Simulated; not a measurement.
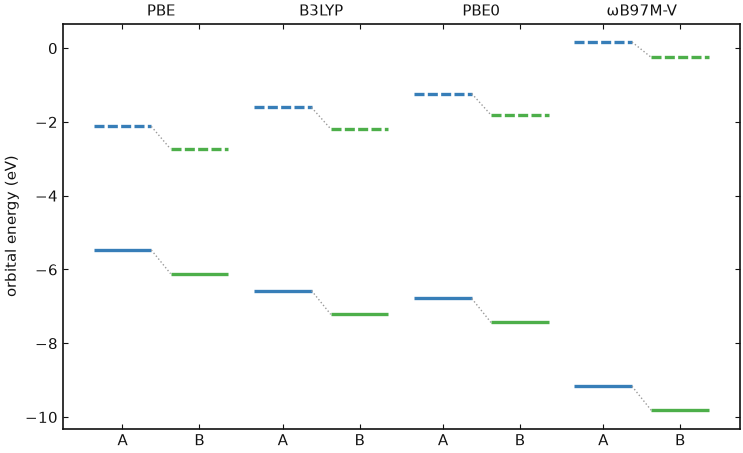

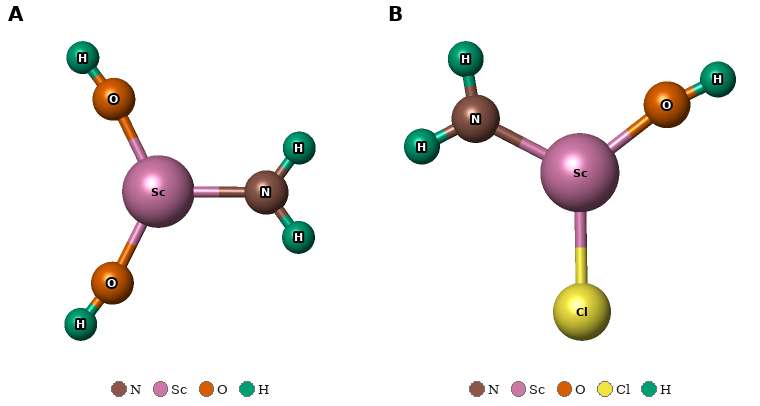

One change: A, ScNH₄O₂ (SMILES [NH2][Sc]([OH])[OH]), becomes B, ScNH₃OCl (SMILES [NH2][Sc]([OH])[Cl]). OH on Sc is replaced by Cl. HOMO (solid) and LUMO (dashed) computed in def2-TZVPP at PBE0-D4/def2-TZVP geometries, both minima by their frequencies, gas phase. Empty levels above zero depend strongly on the basis.

> What does the change do to HOMO and LUMO?

PBE: the HOMO falls by 0.64 eV, the LUMO falls by 0.61 eV, and the separation goes from 3.35 to 3.38 eV. B3LYP: the HOMO falls by 0.64 eV, the LUMO falls by 0.58 eV, and the separation goes from 4.97 to 5.03 eV. PBE0: the HOMO falls by 0.65 eV, the LUMO falls by 0.58 eV, and the separation goes from 5.56 to 5.63 eV. ωB97M-V: the HOMO falls by 0.65 eV, the LUMO falls by 0.42 eV, and the separation goes from 9.33 to 9.57 eV.

> Do the functionals agree on the effect?

They agree on the direction for both levels; the HOMO shift lies between −0.65 and −0.64 eV and the LUMO shift between −0.61 and −0.42 eV, while the separations themselves differ by up to 6.2 eV between functionals.
